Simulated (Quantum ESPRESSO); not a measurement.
# Carriers in Si (3C polytype, cell built by hand), part 4 of 6

Wanted: the gap, valleys, effective masses and constant-relaxation-time transport of Si (3C polytype, cell built by hand).

Quantum ESPRESSO 7.5; DFT PBEsol, scalar-relativistic, plane waves, GBRV ultrasoft pseudopotentials.

So far, gap on the ground-state mesh (eV): step 2 (a first look on a coarse mesh) 0.594; step 3 (relaxing the structure) 0.476. The relaxed cell has a = 5.432 Å (conventional setting).

### Step 6. Bands along a path

Eigenvalues along a path through the zone show the dispersion between the points of the mesh.

A path through the symmetry points, for the eye.

bands.in reads:

```
&control
  verbosity = 'high'
   calculation = 'bands'
   prefix = 'x'
   outdir = './tmp'
   pseudo_dir = './pseudo'
/
&system
  nbnd = 12
   ibrav = 0
   nat = 2
   ntyp = 1
   ecutwfc = 40.0
   ecutrho = 240.0
   occupations = 'fixed'
/
&electrons
  diago_full_acc = .true.
  diago_thr_init = 1.0d-9
   conv_thr = 1.0d-12
   mixing_beta = 0.7
   electron_maxstep = 100
/
ATOMIC_SPECIES
 Si     28.0850  Si.upf
CELL_PARAMETERS angstrom
     0.000000000    2.716060256    2.716060256
     2.716060256    0.000000000    2.716060256
     2.716060256    2.716060256    0.000000000
ATOMIC_POSITIONS crystal
 Si     0.750000000   0.750000000   0.750000000
 Si     0.500000000   0.500000000   0.500000000
K_POINTS crystal
 50
   0.000000000  0.000000000  0.000000000 1
   0.062500000  0.000000000  0.062500000 1
   0.125000000  0.000000000  0.125000000 1
   0.187500000  0.000000000  0.187500000 1
   0.250000000  0.000000000  0.250000000 1
   0.312500000  0.000000000  0.312500000 1
   0.375000000  0.000000000  0.375000000 1
   0.437500000  0.000000000  0.437500000 1
      [... 42 more points cut here ...]
```

Started as:

```bash
$ OMP_NUM_THREADS=1 mpirun -n 4 pw.x -nk 4 -in bands.in > bands.out
```

What it wrote:

```text
[banner, memory and clock lines left out]
Program PWSCF v.7.5

     Atomic positions and unit cell read from directory:
     ./tmp/x.save/

     Message from routine setup:
     using ibrav=0 with symmetry is DISCOURAGED, use correct ibrav instead

     G-vector sticks info

     bravais-lattice index     =            0
     lattice parameter (alat)  =       7.2586  a.u.
     unit-cell volume          =     270.4237 (a.u.)^3
     number of atoms/cell      =            2
     number of atomic types    =            1
     number of electrons       =         8.00
     number of Kohn-Sham states=           12
     kinetic-energy cutoff     =      40.0000  Ry
     charge density cutoff     =     240.0000  Ry
     Exchange-correlation= SLA  PW   PSX  PSC
                           (   1   4  10   8   0   0   0)

     celldm(1)=   7.258607  celldm(2)=   0.000000  celldm(3)=   0.000000
     celldm(4)=   0.000000  celldm(5)=   0.000000  celldm(6)=   0.000000

     crystal axes: (cart. coord. in units of alat)
               a(1) = (   0.000000   0.707107   0.707107 )
               a(2) = (   0.707107   0.000000   0.707107 )
               a(3) = (   0.707107   0.707107   0.000000 )

     reciprocal axes: (cart. coord. in units 2 pi/alat)
               b(1) = ( -0.707107  0.707107  0.707107 )
               b(2) = (  0.707107 -0.707107  0.707107 )
               b(3) = (  0.707107  0.707107 -0.707107 )

     PseudoPot. # 1 for Si read from file:
     ./pseudo/Si.upf
     Pseudo is Ultrasoft + core correction, Zval =  4.0
     Using radial grid of  899 points,  6 beta functions with:
                l(1) =   0
                l(2) =   0
                l(3) =   1
                l(4) =   1
                l(5) =   2
                l(6) =   2
     Q(r) pseudized with  8 coefficients,  rinner =    0.900   0.900   0.900
                                                       0.900   0.900

     atomic species   valence    mass     pseudopotential
     Si                4.00    28.08500     Si( 1.00)

     48 Sym. Ops., with inversion, found (24 have fractional translation)

   Cartesian axes

     site n.     atom                  positions (alat units)
         1        Si     tau(   1) = (   1.0606602   1.0606602   1.0606602  )
         2        Si     tau(   2) = (   0.7071068   0.7071068   0.7071068  )

   Crystallographic axes

     site n.     atom                  positions (cryst. coord.)
         1        Si     tau(   1) = (  0.7500000  0.7500000  0.7500000  )
         2        Si     tau(   2) = (  0.5000000  0.5000000  0.5000000  )

     number of k points=    50
                       cart. coord. in units 2pi/alat
        k(    1) = (   0.0000000   0.0000000   0.0000000), wk =   0.0400000
        k(    2) = (   0.0000000   0.0883883   0.0000000), wk =   0.0400000
        k(    3) = (   0.0000000   0.1767767   0.0000000), wk =   0.0400000
        k(    4) = (  -0.0000000   0.2651650   0.0000000), wk =   0.0400000
        k(    5) = (   0.0000000   0.3535534   0.0000000), wk =   0.0400000
        k(    6) = (   0.0000000   0.4419417  -0.0000000), wk =   0.0400000
        [...]

                       cryst. coord.
        k(    1) = (   0.0000000   0.0000000   0.0000000), wk =   0.0400000
        k(    2) = (   0.0625000   0.0000000   0.0625000), wk =   0.0400000
        k(    3) = (   0.1250000   0.0000000   0.1250000), wk =   0.0400000
        k(    4) = (   0.1875000   0.0000000   0.1875000), wk =   0.0400000
        k(    5) = (   0.2500000   0.0000000   0.2500000), wk =   0.0400000
        k(    6) = (   0.3125000   0.0000000   0.3125000), wk =   0.0400000
        [...]

     Dense  grid:    16889 G-vectors     FFT dimensions: (  36,  36,  36)

     Smooth grid:     9305 G-vectors     FFT dimensions: (  32,  32,  32)

     Dynamical RAM for                 wfc:       0.21 MB

     Dynamical RAM for     wfc (w. buffer):       0.21 MB

     Dynamical RAM for           str. fact:       0.26 MB

     Dynamical RAM for           local pot:       0.00 MB

     Dynamical RAM for          nlocal pot:       0.63 MB

     Dynamical RAM for                qrad:       1.24 MB

     Dynamical RAM for          rho,v,vnew:       1.84 MB

     Dynamical RAM for           G-vectors:       1.04 MB

     Dynamical RAM for          h,s,v(r/c):       0.03 MB

     Dynamical RAM for          <psi|beta>:       0.01 MB

     Dynamical RAM for                 psi:       0.42 MB

     Dynamical RAM for                hpsi:       0.42 MB

     Dynamical RAM for                spsi:       0.42 MB

     Dynamical RAM for      wfcinit/wfcrot:       0.43 MB

     Dynamical RAM for           addusdens:      12.30 MB

     The potential is recalculated from file :
     ./tmp/x.save/charge-density

     Starting wfcs are    8 randomized atomic wfcs +    4 random wfcs

     Band Structure Calculation
     Davidson diagonalization with overlap

     Computing kpt #:     1  of    13 on this pool

     Computing kpt #:     2  of    13 on this pool

     Computing kpt #:     3  of    13 on this pool

     Computing kpt #:     4  of    13 on this pool

     Computing kpt #:     5  of    13 on this pool

     Computing kpt #:     6  of    13 on this pool

     Computing kpt #:     7  of    13 on this pool

     Computing kpt #:     8  of    13 on this pool

     Computing kpt #:     9  of    13 on this pool

     Computing kpt #:    10  of    13 on this pool

     Computing kpt #:    11  of    13 on this pool

     Computing kpt #:    12  of    13 on this pool

     Computing kpt #:    13  of    13 on this pool

     ethr =  1.00E-09,  avg # of iterations = 35.2

     End of band structure calculation

          k = 0.0000 0.0000 0.0000 (  1139 PWs)   bands (ev):

    -5.8430   6.1395   6.1395   6.1395   8.6600   8.6600   8.6600   9.4387
    13.8404  13.8404  13.8493  17.2412

          k = 0.0000 0.0884 0.0000 (  1183 PWs)   bands (ev):

    -5.7744   5.7157   5.8722   5.8722   8.4911   9.0109   9.0109   9.8427
    13.3363  13.9159  14.1528  17.3611

          k = 0.0000 0.1768 0.0000 (  1163 PWs)   bands (ev):

    -5.5694   4.7999   5.3224   5.3224   8.0856   9.8088   9.8088  10.4718
    12.5840  14.1423  14.9576  17.7182

          k =-0.0000 0.2652 0.0000 (  1170 PWs)   bands (ev):

    -5.2296   3.7315   4.7458   4.7458   7.6118  10.1163  10.7916  10.7916
    12.9647  14.5193  16.0797  18.2978

     [... levels at further points cut ...]
          k = 0.0000 0.7071 0.0000 (  1162 PWs)   bands (ev):

    -1.6877  -1.6877   3.2676   3.2676   6.7395   6.7395  16.1873  16.1873
    17.0733  17.0733  18.6304  18.6304

     XML data file, pseudopotentials, collected wavefunctions
```

The job ended after 3.7 s (4 MPI ranks of Intel Xeon at 2.70GHz, shared host; peak memory 0.08 GiB; 13 s of CPU time).

Electronic bands along the path, in eV, zero at the Fermi or highest occupied level of the dense run; v1 is the highest filled band, c1 the lowest empty one:

```
    point     v3     v2     v1    c1    c2     c3     c4
        Γ   0.00   0.00   0.00  2.52  2.52   2.52   3.30
        X  -7.83  -2.87  -2.87  0.60  0.60  10.05  10.05
        U  -7.24  -4.36  -2.44  1.10  4.05   7.42   7.95
jump to K  -7.24  -4.36  -2.44  1.10  4.05   7.42   7.95
        Γ   0.00   0.00   0.00  2.52  2.52   2.52   3.30
        L  -7.01  -1.20  -1.20  1.46  3.28   3.28   7.52
        W  -7.66  -3.90  -3.90  4.18  4.18   4.94   4.94
        X  -7.83  -2.87  -2.87  0.60  0.60  10.05  10.05
```

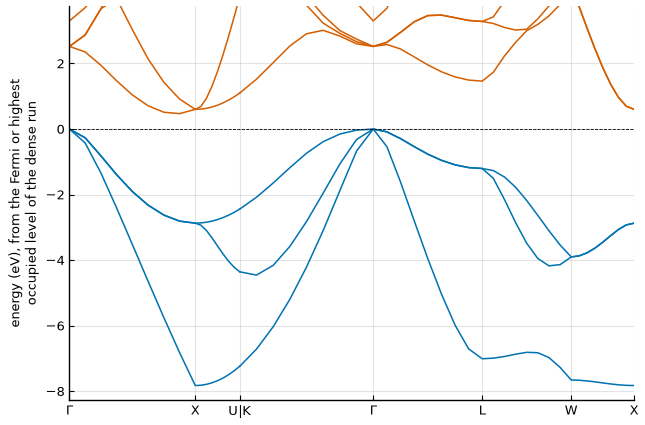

Electronic bands along the path; lines of filled and empty bands in two colours.

On this path the gap is indirect, 0.47 eV, with the valence top at Γ and the conduction bottom between Γ and X. The least direct gap is 2.52 eV.

### Step 7. Search between mesh points

An extremum need not lie on a mesh point. Small steps around each candidate give slope and curvature, and a Newton step moves towards the true extremum.

bands.in reads:

```
&control
  verbosity = 'high'
   calculation = 'bands'
   prefix = 'x'
   outdir = './tmp'
   pseudo_dir = './pseudo'
/
&system
  nbnd = 12
   ibrav = 0
   nat = 2
   ntyp = 1
   ecutwfc = 40.0
   ecutrho = 240.0
   occupations = 'fixed'
/
&electrons
  diago_full_acc = .true.
  diago_thr_init = 1.0d-9
   conv_thr = 1.0d-12
   mixing_beta = 0.7
   electron_maxstep = 100
/
ATOMIC_SPECIES
 Si     28.0850  Si.upf
CELL_PARAMETERS angstrom
     0.000000000    2.716060256    2.716060256
     2.716060256    0.000000000    2.716060256
     2.716060256    2.716060256    0.000000000
ATOMIC_POSITIONS crystal
 Si     0.750000000   0.750000000   0.750000000
 Si     0.500000000   0.500000000   0.500000000
K_POINTS crystal
 19
   0.000000000  0.444444444  0.444444444 1
   0.000000000  0.468500706  0.468500706 1
   0.024056261  0.444444444  0.468500706 1
   0.024056261  0.468500706  0.444444444 1
   0.017010345  0.461454790  0.478465135 1
  -0.017010345  0.461454790  0.444444444 1
   0.017010345  0.478465135  0.461454790 1
  -0.017010345  0.444444444  0.461454790 1
   0.034020691  0.461454790  0.461454790 1
   0.000000000  0.427434099  0.461454790 1
   0.000000000  0.420388183  0.420388183 1
  -0.024056261  0.444444444  0.420388183 1
  -0.024056261  0.420388183  0.444444444 1
  -0.017010345  0.427434099  0.410423754 1
   0.017010345  0.427434099  0.444444444 1
  -0.017010345  0.410423754  0.427434099 1
   0.017010345  0.444444444  0.427434099 1
  -0.034020691  0.427434099  0.427434099 1
   0.000000000  0.461454790  0.427434099 1
```

What it wrote:

```text
[banner, memory and clock lines left out]
Program PWSCF v.7.5

     Atomic positions and unit cell read from directory:
     ./tmp/x.save/

     Message from routine setup:
     using ibrav=0 with symmetry is DISCOURAGED, use correct ibrav instead

     G-vector sticks info

     bravais-lattice index     =            0
     lattice parameter (alat)  =       7.2586  a.u.
     unit-cell volume          =     270.4237 (a.u.)^3
     number of atoms/cell      =            2
     number of atomic types    =            1
     number of electrons       =         8.00
     number of Kohn-Sham states=           12
     kinetic-energy cutoff     =      40.0000  Ry
     charge density cutoff     =     240.0000  Ry
     Exchange-correlation= SLA  PW   PSX  PSC
                           (   1   4  10   8   0   0   0)

     celldm(1)=   7.258607  celldm(2)=   0.000000  celldm(3)=   0.000000
     celldm(4)=   0.000000  celldm(5)=   0.000000  celldm(6)=   0.000000

     crystal axes: (cart. coord. in units of alat)
               a(1) = (   0.000000   0.707107   0.707107 )
               a(2) = (   0.707107   0.000000   0.707107 )
               a(3) = (   0.707107   0.707107   0.000000 )

     reciprocal axes: (cart. coord. in units 2 pi/alat)
               b(1) = ( -0.707107  0.707107  0.707107 )
               b(2) = (  0.707107 -0.707107  0.707107 )
               b(3) = (  0.707107  0.707107 -0.707107 )

     PseudoPot. # 1 for Si read from file:
     ./pseudo/Si.upf
     Pseudo is Ultrasoft + core correction, Zval =  4.0
     Using radial grid of  899 points,  6 beta functions with:
                l(1) =   0
                l(2) =   0
                l(3) =   1
                l(4) =   1
                l(5) =   2
                l(6) =   2
     Q(r) pseudized with  8 coefficients,  rinner =    0.900   0.900   0.900
                                                       0.900   0.900

     atomic species   valence    mass     pseudopotential
     Si                4.00    28.08500     Si( 1.00)

     48 Sym. Ops., with inversion, found (24 have fractional translation)

   Cartesian axes

     site n.     atom                  positions (alat units)
         1        Si     tau(   1) = (   1.0606602   1.0606602   1.0606602  )
         2        Si     tau(   2) = (   0.7071068   0.7071068   0.7071068  )

   Crystallographic axes

     site n.     atom                  positions (cryst. coord.)
         1        Si     tau(   1) = (  0.7500000  0.7500000  0.7500000  )
         2        Si     tau(   2) = (  0.5000000  0.5000000  0.5000000  )

     number of k points=    19
                       cart. coord. in units 2pi/alat
        k(    1) = (   0.6285394   0.0000000  -0.0000000), wk =   0.1052632
        k(    2) = (   0.6625601  -0.0000000   0.0000000), wk =   0.1052632
        k(    3) = (   0.6285394   0.0340207  -0.0000000), wk =   0.1052632
        k(    4) = (   0.6285394  -0.0000000   0.0340207), wk =   0.1052632
        k(    5) = (   0.6525956   0.0240563   0.0000000), wk =   0.1052632
        k(    6) = (   0.6525956  -0.0240563   0.0000000), wk =   0.1052632
        [...]

                       cryst. coord.
        k(    1) = (   0.0000000   0.4444444   0.4444444), wk =   0.1052632
        k(    2) = (  -0.0000000   0.4685007   0.4685007), wk =   0.1052632
        k(    3) = (   0.0240563   0.4444444   0.4685007), wk =   0.1052632
        k(    4) = (   0.0240563   0.4685007   0.4444444), wk =   0.1052632
        k(    5) = (   0.0170103   0.4614548   0.4784651), wk =   0.1052632
        k(    6) = (  -0.0170103   0.4614548   0.4444444), wk =   0.1052632
        [...]

     Dense  grid:    16889 G-vectors     FFT dimensions: (  36,  36,  36)

     Smooth grid:     9305 G-vectors     FFT dimensions: (  32,  32,  32)

     Dynamical RAM for                 wfc:       0.21 MB

     Dynamical RAM for     wfc (w. buffer):       0.21 MB

     Dynamical RAM for           str. fact:       0.26 MB

     Dynamical RAM for           local pot:       0.00 MB

     Dynamical RAM for          nlocal pot:       0.63 MB

     Dynamical RAM for                qrad:       1.24 MB

     Dynamical RAM for          rho,v,vnew:       1.84 MB

     Dynamical RAM for           G-vectors:       1.04 MB

     Dynamical RAM for          h,s,v(r/c):       0.03 MB

     Dynamical RAM for          <psi|beta>:       0.01 MB

     Dynamical RAM for                 psi:       0.42 MB

     Dynamical RAM for                hpsi:       0.42 MB

     Dynamical RAM for                spsi:       0.42 MB

     Dynamical RAM for      wfcinit/wfcrot:       0.43 MB

     Dynamical RAM for           addusdens:      12.30 MB

     The potential is recalculated from file :
     ./tmp/x.save/charge-density

     Starting wfcs are    8 randomized atomic wfcs +    4 random wfcs

     Band Structure Calculation
     Davidson diagonalization with overlap

     Computing kpt #:     1  of     5 on this pool

     Computing kpt #:     2  of     5 on this pool

     Computing kpt #:     3  of     5 on this pool

     Computing kpt #:     4  of     5 on this pool

     Computing kpt #:     5  of     5 on this pool

     ethr =  1.00E-09,  avg # of iterations = 35.7

     End of band structure calculation

          k = 0.6285 0.0000-0.0000 (  1154 PWs)   bands (ev):

    -2.5156  -0.7956   3.3165   3.3165   6.6155   7.0105  15.4348  15.4348
    17.6334  17.8411  17.8411  18.1442

          k = 0.6626-0.0000 0.0000 (  1162 PWs)   bands (ev):

    -2.1658  -1.1890   3.2833   3.2833   6.6518   6.8745  15.8579  15.8579
    17.4084  17.4084  18.0513  18.5709

          k = 0.6285 0.0340-0.0000 (  1154 PWs)   bands (ev):

    -2.5097  -0.7958   3.2790   3.2920   6.6762   7.0637  15.2577  15.4338
    17.6056  17.7103  17.7900  18.3021

          k = 0.6285-0.0000 0.0340 (  1154 PWs)   bands (ev):

    -2.5097  -0.7958   3.2790   3.2920   6.6762   7.0637  15.2577  15.4338
    17.6056  17.7103  17.7900  18.3021

     [... levels at further points cut ...]
          k = 0.6285-0.0241 0.0241 (  1154 PWs)   bands (ev):

    -2.5098  -0.7958   3.2476   3.3246   6.6701   7.0688  15.3343  15.3516
    17.6751  17.6958  17.7547  18.2732

     XML data file, pseudopotentials, collected wavefunctions
```

Wall time 2.7 s (4 MPI ranks); peak memory 0.08 GiB; 9.3 s of CPU time.

### Step 8. Locating the extrema

bands.in reads:

```
&control
  verbosity = 'high'
   calculation = 'bands'
   prefix = 'x'
   outdir = './tmp'
   pseudo_dir = './pseudo'
/
&system
  nbnd = 12
   ibrav = 0
   nat = 2
   ntyp = 1
   ecutwfc = 40.0
   ecutrho = 240.0
   occupations = 'fixed'
/
&electrons
  diago_full_acc = .true.
  diago_thr_init = 1.0d-9
   conv_thr = 1.0d-12
   mixing_beta = 0.7
   electron_maxstep = 100
/
ATOMIC_SPECIES
 Si     28.0850  Si.upf
CELL_PARAMETERS angstrom
     0.000000000    2.716060256    2.716060256
     2.716060256    0.000000000    2.716060256
     2.716060256    2.716060256    0.000000000
ATOMIC_POSITIONS crystal
 Si     0.750000000   0.750000000   0.750000000
 Si     0.500000000   0.500000000   0.500000000
K_POINTS crystal
 19
   0.000000000  0.425271626  0.425271626 1
   0.000000000  0.433290379  0.433290379 1
   0.008018754  0.425271626  0.433290379 1
   0.008018754  0.433290379  0.425271626 1
   0.005670115  0.430941741  0.436611856 1
  -0.005670115  0.430941741  0.425271626 1
   0.005670115  0.436611856  0.430941741 1
  -0.005670115  0.425271626  0.430941741 1
   0.011340230  0.430941741  0.430941741 1
   0.000000000  0.419601511  0.430941741 1
   0.000000000  0.417252872  0.417252872 1
  -0.008018754  0.425271626  0.417252872 1
  -0.008018754  0.417252872  0.425271626 1
  -0.005670115  0.419601511  0.413931395 1
   0.005670115  0.419601511  0.425271626 1
  -0.005670115  0.413931395  0.419601511 1
   0.005670115  0.425271626  0.419601511 1
  -0.011340230  0.419601511  0.419601511 1
   0.000000000  0.430941741  0.419601511 1
```

What it wrote:

```text
[banner, memory and clock lines left out]
Program PWSCF v.7.5

     Atomic positions and unit cell read from directory:
     ./tmp/x.save/

     Message from routine setup:
     using ibrav=0 with symmetry is DISCOURAGED, use correct ibrav instead

     G-vector sticks info

     bravais-lattice index     =            0
     lattice parameter (alat)  =       7.2586  a.u.
     unit-cell volume          =     270.4237 (a.u.)^3
     number of atoms/cell      =            2
     number of atomic types    =            1
     number of electrons       =         8.00
[...]
17.4468  17.9369  18.0515  18.0515

          k = 0.6014 0.0113 0.0000 (  1152 PWs)   bands (ev):

    -2.7834  -0.4755   3.3516   3.3535   6.6120   7.1456  15.0584  15.0789
    17.3256  17.7900  18.1726  18.2091

          k = 0.6014 0.0000 0.0113 (  1152 PWs)   bands (ev):

    -2.7834  -0.4755   3.3516   3.3535   6.6120   7.1456  15.0584  15.0789
    17.3256  17.7900  18.1726  18.2091

     [... levels at further points cut ...]
          k = 0.6014-0.0080 0.0080 (  1152 PWs)   bands (ev):

    -2.7834  -0.4755   3.3483   3.3569   6.6120   7.1456  15.0680  15.0692
    17.3259  17.7896  18.1893  18.1924

     XML data file, pseudopotentials, collected wavefunctions
```

It took 2.6 s on 4 MPI ranks; peak memory 0.08 GiB.

(Continued in part 5 of 6.)

[Launcher and loader lines and one remark on files are left out of these logs.]

[Logs are printed without paths, hosts, clocks, repeated set-up lines and the standing remarks that a program may print on its own settings, such as how far it seeks lower states.]

[Hosts, paths, dates, database ids (printed as entryN), source tags and the programs' standing remarks are cut or masked in the printed files.]
